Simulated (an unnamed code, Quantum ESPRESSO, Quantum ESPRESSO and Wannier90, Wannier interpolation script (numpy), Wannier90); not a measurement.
# 1 ML Co on Mo(001), 1 substrate layers: anomalous Hall and Nernst conductivities from Wannier functions

How large a transverse current does the Berry curvature of 1 ML Co on Mo(001), 1 substrate layers drive, and how does it follow the filling?

Main program and level: Quantum ESPRESSO and Wannier90; PBE, plane waves, spinors with spin–orbit coupling; Wannier interpolation.

### 1. Starting point

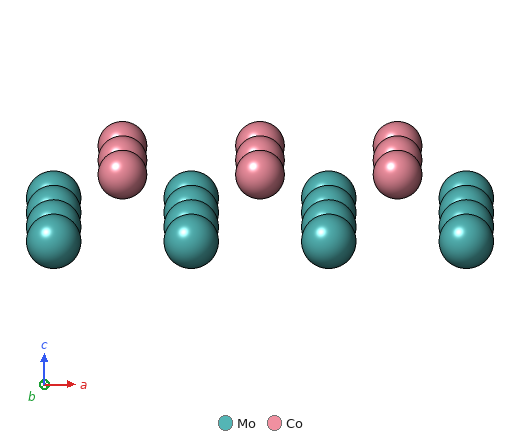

The starting structure, seen nearly edge on (molybdenum teal, cobalt pink). 3×3×1 cells are drawn. Some periodic images of atoms are drawn too.

The cell holds 2 atoms: 1 Mo and 1 Co. Its edges and angles: a = 3.147 Å, b = 3.147 Å, c = 15.369 Å, α = 90.0°, β = 90.0°, γ = 90.0°. pseudomorphic film on the measured substrate lattice, hard-sphere layer spacings, unrelaxed, 14 A of vacuum. Vacuum lies along c.

 

### 2. Self-consistent run

Anomalous and spin Hall currents need spin–orbit coupling here, so the states are spinors from the start. The run fixes the density and the energy scale for the windows of the Wannier step. With the coupling on, the direction of the moments lowers the symmetry and decides which components may be finite.

Starting order: parallel moments, majority spin along (0.00, 0.00, 1.00).

Contents of scf.in:

```
&control
  calculation = 'scf', prefix = 'w', outdir = './tmp', pseudo_dir = './pseudo'
/
&system
  ibrav = 0, nat = 2, ntyp = 2
  ecutwfc = 66
  occupations = 'smearing', smearing = 'fd', degauss = 0.003675
  nbnd = 55
  noncolin = .true., lspinorb = .true.
  starting_magnetization(2) = 0.176, angle1(2) = 0.0000, angle2(2) = 0.0000
/
&electrons
  conv_thr = 1e-09, mixing_beta = 0.4, mixing_mode = 'local-TF', electron_maxstep = 100
/
CELL_PARAMETERS angstrom
 3.14683000 0.00000000 0.00000000
 0.00000000 3.14683000 0.00000000
 0.00000000 0.00000000 15.36912400
ATOMIC_SPECIES
 Mo 1.0 Mo.upf
 Co 1.0 Co.upf
ATOMIC_POSITIONS crystal
 Mo 0.00000000 0.00000000 0.45545900
 Co 0.50000000 0.50000000 0.54454100
K_POINTS automatic
 7 7 1 0 0 0
```

On the command line:

```console
$ OMP_NUM_THREADS=1 mpirun -n 2 pw.x -nk 2 -in scf.in > scf.out
```

The program printed:

```text
[excerpt: banner, timings and solver notes left out]
Program PWSCF v.7.5 starts
     bravais-lattice index     =            0
     lattice parameter (alat)  =       5.9466  a.u.
     unit-cell volume          =    1027.0516 (a.u.)^3
     number of atoms/cell      =            2
     number of atomic types    =            2
     number of electrons       =        31.00
     number of Kohn-Sham states=           55
     kinetic-energy cutoff     =      66.0000  Ry
     charge density cutoff     =     264.0000  Ry
     scf convergence threshold =      1.0E-09
     mixing beta               =       0.4000
     number of iterations used =            8  local-TF  mixing
     Exchange-correlation= PBE
                           (   1   4   3   4   0   0   0)
     Noncollinear calculation with spin-orbit
     celldm(1)=   5.946647  celldm(2)=   0.000000  celldm(3)=   0.000000
     celldm(4)=   0.000000  celldm(5)=   0.000000  celldm(6)=   0.000000
     crystal axes: (cart. coord. in units of alat)
               a(1) = (   1.000000   0.000000   0.000000 )
               a(2) = (   0.000000   1.000000   0.000000 )
               a(3) = (   0.000000   0.000000   4.884002 )
     reciprocal axes: (cart. coord. in units 2 pi/alat)
               b(1) = (  1.000000  0.000000  0.000000 )
               b(2) = (  0.000000  1.000000  0.000000 )
               b(3) = (  0.000000  0.000000  0.204750 )
     PseudoPot. # 1 for Mo read from file:
     ./pseudo/Mo.upf
     Pseudo is Norm-conserving + core correction, Zval = 14.0
     Generated using ONCVPSP code by D. R. Hamann
     PseudoPot. # 2 for Co read from file:
     ./pseudo/Co.upf
     Pseudo is Norm-conserving + core correction, Zval = 17.0
     Generated using ONCVPSP code by D. R. Hamann
     atomic species   valence    mass     pseudopotential
     Mo               14.00     1.00000     Mo( 1.00)
     Co               17.00     1.00000     Co( 1.00)
      8 Sym. Ops. (no inversion) found
   Cartesian axes
     site n.     atom                  positions (alat units)
         1        Mo     tau(   1) = (   0.0000000   0.0000000   2.2244627  )
         2        Co     tau(   2) = (   0.5000000   0.5000000   2.6595393  )
     number of k points=    10  Fermi-Dirac smearing, width (Ry)=  0.0037
                       cart. coord. in units 2pi/alat
        k(    1) = (   0.0000000   0.0000000   0.0000000), wk =   0.0204082
        k(    2) = (   0.0000000   0.1428571   0.0000000), wk =   0.0816327
[... cut ...]
    -1.8169  -1.3269  -1.1924  -0.6327  -0.3790  -0.3020   0.0744   0.2306
     0.2759   0.6752   0.7344   0.8075   1.3010   1.4098   3.2432   3.7750
     5.5414   5.8813   6.4463   6.8149   6.9126   7.0535   7.1156   7.2926
     8.0227   8.3412   9.3360   9.6964   9.9266  10.1539  10.1627
          k = 0.2857 0.4286 0.0000 (  9282 PWs)   bands (ev):
   -95.9789 -94.3868 -61.0416 -60.7041 -60.1215 -59.6745 -58.6118 -57.6645
   -57.1670 -56.9315 -36.7404 -36.6449 -34.3871 -34.2314 -34.0550 -34.0363
    -2.9665  -2.7667  -2.6133  -2.5119  -2.4480  -2.0950  -2.0312  -1.8252
    -1.6956  -1.5543  -0.6950  -0.6098  -0.4881  -0.2336   0.2169   0.4419
     0.5476   0.7199   0.9686   1.2965   1.7827   2.3284   4.2799   4.6146
     4.7337   5.1290   6.2792   6.7937   7.5390   7.8029   8.4173   8.6626
     8.7562   8.9171   9.3062   9.4691   9.6136   9.7243  10.6430
          k = 0.4286 0.4286 0.0000 (  9283 PWs)   bands (ev):
   -95.9787 -94.3866 -61.0338 -60.6969 -60.1239 -59.6748 -58.6143 -57.6662
   -57.1668 -56.9340 -36.7612 -36.6603 -34.4236 -34.2361 -34.0788 -34.0609
    -3.2081  -2.8574  -2.6731  -2.5148  -2.4272  -1.8720  -1.8289  -1.7859
    -1.7299  -1.6354  -0.8280  -0.6986  -0.3073  -0.1460   0.5911   0.6198
     0.7067   1.4151   1.6880   2.2498   2.4650   2.8575   4.0959   4.4938
     5.4275   6.0991   7.0830   7.5217   8.4937   8.6517   8.8331   9.0097
     9.0513   9.4005   9.4468   9.7215   9.9994  10.1698  10.1774
     the Fermi energy is     0.0844 ev
!    total energy              =    -446.20923079 Ry
     estimated scf accuracy    <          9.3E-10 Ry
     smearing contrib. (-TS)   =      -0.00105718 Ry
     internal energy E=F+TS    =    -446.20817362 Ry
     The total energy is F=E-TS. E is the sum of the following terms:
     one-electron contribution =   -1323.01145795 Ry
     hartree contribution      =     659.83165803 Ry
     xc contribution           =     -76.15372058 Ry
     ewald contribution        =     293.12534688 Ry
     total magnetization       =     0.00     0.00     2.31 Bohr mag/cell
     absolute magnetization    =     2.44 Bohr mag/cell
     convergence has been achieved in  40 iterations
     XML data file, charge density, pseudopotentials, collected wavefunctions
     Called by init_run:
     Called by electrons:
     Called by c_bands:
     Called by *egterg:
     Called by h_psi:
                                        0.00s GPU  (    1126 calls)
     General routines
     Parallel routines
=------------------------------------------------------------------------------=
   JOB DONE.
=------------------------------------------------------------------------------=
=------------------------------------------------------------------------------=
   JOB DONE.
=------------------------------------------------------------------------------=
```

Wall time 5.3 min (2 MPI ranks of Arm Neoverse V2, shared host).

This step gave:

* Fermi energy: 0.0844 eV
* magnetization: 0, 0, 2.31 μB
* absolute magnetization: 2.44 μB

Spin moment in the sphere by atom:

```csv
atom,x (μB),y (μB),z (μB),size
Mo1,0.00,0.00,0.42,0.42
Co2,0.00,0.00,1.61,1.61
```

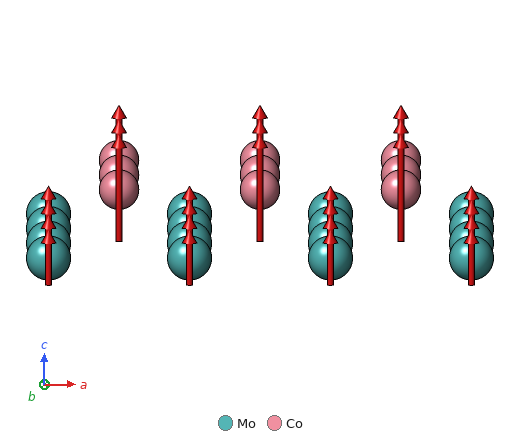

Spin moment in the sphere as arrows, the longest 1.61 μB. Each arrow also spans its atom, so small moments look longer than they are. 3×3×1 cells are drawn. Some periodic images of atoms are drawn too.

The run ends ferromagnetic, in the typed pattern.

### 3. States along a path

A path that lies mostly off the mesh serves as the test of the interpolation.

Contents of bands.in:

```
&control
  calculation = 'bands', prefix = 'w', outdir = './tmp', pseudo_dir = './pseudo', verbosity = 'low'
/
&system
  ibrav = 0, nat = 2, ntyp = 2
  ecutwfc = 66
  occupations = 'smearing', smearing = 'fd', degauss = 0.003675
  nbnd = 55
  noncolin = .true., lspinorb = .true.
  starting_magnetization(2) = 0.176, angle1(2) = 0.0000, angle2(2) = 0.0000
/
&electrons
  conv_thr = 1e-09, mixing_beta = 0.4, mixing_mode = 'local-TF', electron_maxstep = 100, diago_full_acc = .true.
/
CELL_PARAMETERS angstrom
 3.14683000 0.00000000 0.00000000
 0.00000000 3.14683000 0.00000000
 0.00000000 0.00000000 15.36912400
ATOMIC_SPECIES
 Mo 1.0 Mo.upf
 Co 1.0 Co.upf
ATOMIC_POSITIONS crystal
 Mo 0.00000000 0.00000000 0.45545900
 Co 0.50000000 0.50000000 0.54454100
K_POINTS crystal_b
4
 0.00000000 0.00000000 0.00000000 10
 0.00000000 0.50000000 0.00000000 10
 0.50000000 0.50000000 0.00000000 10
 0.00000000 0.00000000 0.00000000 10
```

On the command line:

```console
$ OMP_NUM_THREADS=1 mpirun -n 2 pw.x -nk 2 -in bands.in > bands.out
```

The program printed:

```text
[excerpt: banner, timings and solver notes left out]
[banner, memory and clock lines left out]
     bravais-lattice index     =            0
     lattice parameter (alat)  =       5.9466  a.u.
     unit-cell volume          =    1027.0516 (a.u.)^3
     number of atoms/cell      =            2
     number of atomic types    =            2
     number of electrons       =        31.00
     number of Kohn-Sham states=           55
     kinetic-energy cutoff     =      66.0000  Ry
     charge density cutoff     =     264.0000  Ry
     Exchange-correlation= PBE
[...]
-95.9805 -94.3886 -61.0731 -60.7353 -60.1201 -59.6724 -58.6088 -57.6621
   -57.1658 -56.9278 -36.6410 -36.5730 -34.2011 -34.1783 -34.0346 -33.8581
    -5.1348  -4.9781  -3.7232  -3.2566  -2.6056  -2.2639  -1.8444  -1.8082
    -1.7650  -1.1516  -1.1412  -0.7314  -0.6767  -0.5971  -0.2150   0.3317
     0.3512   0.4628   0.7398   0.8296   1.1727   1.2639   1.8845   2.1997
     3.1960   3.5729   4.4061   4.6300   4.7244   4.9280   6.9577   7.1957
     7.7763   7.9874  10.3984  10.6178  10.6363  10.8614  11.0615
     XML data file, pseudopotentials, collected wavefunctions
                                        0.00s GPU  (     722 calls)
                                        0.00s GPU  (     722 calls)
```

Elapsed: 2.9 min, on 2 MPI ranks.

### 4. Non-self-consistent run

This interface needs every point of a uniform mesh, without symmetry, and many empty states for the outer window.

Contents of nscf.in:

```
&control
  calculation = 'nscf', prefix = 'w', outdir = './tmp', pseudo_dir = './pseudo', verbosity = 'low'
/
&system
  ibrav = 0, nat = 2, ntyp = 2
  ecutwfc = 66
  occupations = 'smearing', smearing = 'fd', degauss = 0.003675
  nbnd = 176
  noncolin = .true., lspinorb = .true.
  starting_magnetization(2) = 0.176, angle1(2) = 0.0000, angle2(2) = 0.0000
  nosym = .true., noinv = .true.
/
&electrons
  conv_thr = 1e-09, mixing_beta = 0.4, mixing_mode = 'local-TF', electron_maxstep = 100, diago_full_acc = .true.
/
CELL_PARAMETERS angstrom
 3.14683000 0.00000000 0.00000000
 0.00000000 3.14683000 0.00000000
 0.00000000 0.00000000 15.36912400
ATOMIC_SPECIES
 Mo 1.0 Mo.upf
 Co 1.0 Co.upf
ATOMIC_POSITIONS crystal
 Mo 0.00000000 0.00000000 0.45545900
 Co 0.50000000 0.50000000 0.54454100
K_POINTS crystal
16
 0.0000000000 0.0000000000 0.0000000000 0.06250000
 0.0000000000 0.2500000000 0.0000000000 0.06250000
 0.0000000000 0.5000000000 0.0000000000 0.06250000
 ... (the rest of the uniform mesh)
```

On the command line:

```console
$ OMP_NUM_THREADS=1 mpirun -n 2 pw.x -nk 2 -in nscf.in > nscf.out
```

The program printed:

```text
[excerpt: banner, timings and solver notes left out]
[banner, memory and clock lines left out]
     bravais-lattice index     =            0
     lattice parameter (alat)  =       5.9466  a.u.
     unit-cell volume          =    1027.0516 (a.u.)^3
     number of atoms/cell      =            2
     number of atomic types    =            2
     number of electrons       =        31.00
     number of Kohn-Sham states=          176
     kinetic-energy cutoff     =      66.0000  Ry
     charge density cutoff     =     264.0000  Ry
[...]
28.7053  28.8745  28.9058  29.0779  29.3352  29.3963  29.5465  29.5663
    29.6476  29.8005  30.1551  30.2982  30.7096  30.7833  31.0353  31.1224
    31.2353  31.4806  31.6044  31.7568  31.8531  31.9327  31.9984  32.1380
    32.4929  32.7053  32.7475  32.7901  33.0061  33.0287  33.1830  33.4459
    33.7860  33.8911  34.0296  34.0650  34.2988  34.5267  34.8801  34.8975
     the Fermi energy is     0.0125 ev
     (compare with:     0.0844 eV, computed in scf)
     XML data file, pseudopotentials, collected wavefunctions
                                        0.00s GPU  (     434 calls)
                                        0.00s GPU  (     434 calls)
```

Run time: 8.6 min. Hardware: 2 MPI ranks; 17 min of CPU time.

### 5. Overlaps, projections and spin matrices

Overlaps between neighbouring points give spreads and the position operator; the spin matrices serve the spin current.

Contents of pw2wan.in:

```
&inputpp
  outdir = './tmp', prefix = 'w', seedname = 'w'
  write_mmn = .true., write_amn = .true., write_spn = .true., spn_formatted = .true.
/
```

On the command line:

```console
$ OMP_NUM_THREADS=1 mpirun -n 2 pw2wannier90.x -in pw2wan.in > pw2wannier90.out
```

The program printed:

```text
[excerpt: banner, timings and solver notes left out]
[banner, memory and clock lines left out]
     Reading nscf_save data
     ./tmp/w.save/
     IMPORTANT: XC functional enforced from input :
     Exchange-correlation= PBE
                           (   1   4   3   4   0   0   0)
     Any further DFT definition will be discarded
     Please, verify this is what you really want
     Reading collected, re-writing distributed wavefunctions
      Spin CASE ( non-collinear )
  Wannier mode is: standalone
  -----------------
  *** Reading nnkp
  -----------------
[...]
0.000000    0.000000    2.224468  1  1  1    1.000000
[... cut ...]
  *** Compute  A projections
  Number of local k points =       16
  AMN calculated
  ---------------
  *** Compute  M
  ---------------
  Number of local k points =       16
  MMN calculated
  ------------------
  *** Compute  Spin
  ------------------
  Number of local k points =       16
  SPIN calculated
  *** Orbital terms are not computed
  *** SHC terms are not computed
  ----------------
  *** Write bands
  ----------------
  *** Plot info is not printed
  *** Parity info is not printed
  ------------
  *** Stop pp
  ------------
     Internal routines:
     Internal routines:
```

Run time: 51 s. Hardware: 2 MPI ranks; 1.7 min of CPU time.

### 6. Subspace and localisation

Wannier90 first disentangles the subspace, then fixes the gauge.

Contents of w.win:

```
num_wann = 36
num_bands = 160
exclude_bands = 1-16
dis_win_max = 33.53
dis_froz_max = 3.08
dis_num_iter = 200
dis_conv_tol = 1e-7
dis_mix_ratio = 0.8
num_iter = 200
conv_tol = 1e-6
conv_window = 4
num_print_cycles = 50
guiding_centres = true
spinors = true
spn_formatted = true
write_u_matrices = true
begin projections
f=0.000000,0.000000,0.455459:s;p;d
f=0.500000,0.500000,0.544541:s;p;d
end projections
begin unit_cell_cart
ang
 3.14683000 0.00000000 0.00000000
 0.00000000 3.14683000 0.00000000
 0.00000000 0.00000000 15.36912400
end unit_cell_cart
begin atoms_frac
Mo 0.00000000 0.00000000 0.45545900
Co 0.50000000 0.50000000 0.54454100
end atoms_frac
mp_grid = 4 4 1
begin kpoints
 0.0000000000 0.0000000000 0.0000000000
 0.0000000000 0.2500000000 0.0000000000
 0.0000000000 0.5000000000 0.0000000000
 ... (the rest of the uniform mesh)
end kpoints
```

On the command line:

```console
$ OMP_NUM_THREADS=1 mpirun -n 2 wannier90.x w > wannier90.out
```

The program printed:

```text
[excerpt: banners, tables of k-points and intermediate centres left out]
                                    SYSTEM
                                    ------
                              Lattice Vectors (Ang)
                    a_1     3.146830   0.000000   0.000000
                    a_2     0.000000   3.146830   0.000000
                    a_3     0.000000   0.000000  15.369124
                   Unit Cell Volume:     152.19335  (Ang^3)
                        Reciprocal-Space Vectors (Ang^-1)
                    b_1     1.996671   0.000000   0.000000
                    b_2     0.000000   1.996671   0.000000
                    b_3     0.000000   0.000000   0.408819
 *----------------------------------------------------------------------------*
 |   Site       Fractional Coordinate          Cartesian Coordinate (Ang)     |
 +----------------------------------------------------------------------------+
 | mo   1   0.00000   0.00000   0.45546   |    0.00000   0.00000   7.00001    |
 | co   1   0.50000   0.50000   0.54454   |    1.57342   1.57342   8.36912    |
 *----------------------------------------------------------------------------*
                                ------------
                                K-POINT GRID
[... cut ...]
  WF centre and spread   18  (  0.138515, -0.105266,  6.952333 )     1.08643046
  WF centre and spread   19  (  1.040546,  2.038299, -6.208671 )     1.32844152
  WF centre and spread   20  (  0.955208,  1.953004, -6.258298 )     1.29277373
  WF centre and spread   21  (  1.573352,  1.573484,  7.357985 )     1.08965090
  WF centre and spread   22  (  1.573362,  1.573830,  7.332575 )     1.09256655
  WF centre and spread   23  (  2.248668,  1.792943, -6.210029 )     1.32687533
  WF centre and spread   24  (  2.222785,  1.899953, -6.258208 )     1.29207488
  WF centre and spread   25  (  1.439569,  0.875201, -6.210153 )     1.32935316
  WF centre and spread   26  (  1.544739,  0.844669, -6.260006 )     1.29326937
  WF centre and spread   27  (  1.572616,  1.573923, -6.961163 )     0.46921193
  WF centre and spread   28  (  1.572651,  1.573144, -6.947702 )     0.54599658
  WF centre and spread   29  (  1.575218,  1.574192, -7.046404 )     0.42641918
  WF centre and spread   30  (  1.574466,  1.574977, -7.055145 )     0.44481573
  WF centre and spread   31  (  1.572843,  1.570541, -7.046280 )     0.42611690
  WF centre and spread   32  (  1.573124,  1.565299, -7.054317 )     0.44257646
  WF centre and spread   33  (  1.553487,  1.604510, -6.992663 )     0.48111144
  WF centre and spread   34  (  1.567180,  1.631084, -6.990383 )     0.54644433
  WF centre and spread   35  (  1.592157,  1.546086, -6.981767 )     0.45208515
  WF centre and spread   36  (  1.579063,  1.530472, -6.976819 )     0.48557849
  Sum of centres and spreads ( 28.341374, 28.288359, 31.864544 )    37.98261636
         Spreads (Ang^2)       Omega I      =    30.971476989
        ================       Omega D      =     0.019172641
                               Omega OD     =     6.991966731
    Final Spread (Ang^2)       Omega Total  =    37.982616361
 Writing checkpoint file w.chk... done
 *---------------------------------------------------------------------------*
 |                               PLOTTING                                    |
 *---------------------------------------------------------------------------*
 *===========================================================================*
 *===========================================================================*
 All done: wannier90 exiting
```

Wannier90's subspace iteration was stopped at its cap, which is common practice; the check of the interpolation is the first test of the model.

Read from the output:

| Property | Result |
| --- | --- |
| gauge-invariant spread | 30.97 Å² |
| diagonal spread | 0.01917 Å² |
| off-diagonal spread | 6.992 Å² |
| total spread | 37.98 Å² |

[end of part 1 of 3]

[Logs and program files are shortened in this print: banners, set-up blocks, solver, clock and traceback lines can be left out without a mark of their own.]

[Logs are printed without paths, hosts, clocks, repeated set-up lines and the standing remarks that a program may print on its own settings, such as how far it seeks lower states.]

[Hosts, paths, dates, database ids (printed as entryN), source tags and the programs' standing remarks are cut or masked in the printed files.]

[Where a cell is said to come from a database of computed structures, the database is the Materials Project.]

[Lattice constants of own cells that a recipe calls measured were typed without a cited source.]
